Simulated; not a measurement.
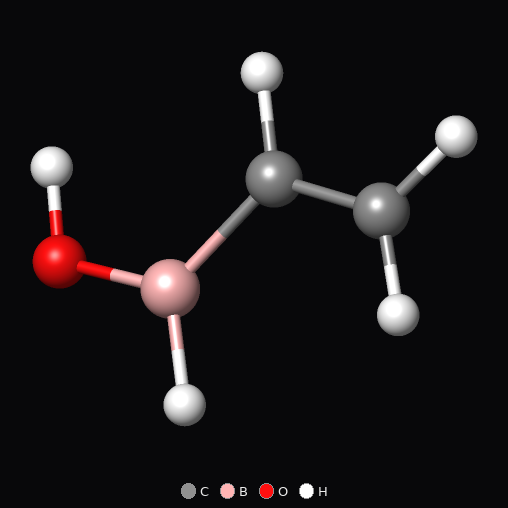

The computed structure is the end point of a PBE0-D4/def2-TZVP optimisation. No frequency run is at hand to confirm it as a minimum. Level of theory: RKS PBE0-D4/def2-TZVP.

What does the calculation give?

The species is C₂H₅BO.
- dipole moment: 2.04 D
- dispersion correction: −10.2 kJ/mol

The PBE0-D4/def2-TZVP run behind this (9 atoms in its input) took 20 s of wall time on 2 threads of Arm Neoverse V1. The host was shared, so the time is rough. The program was a development build.
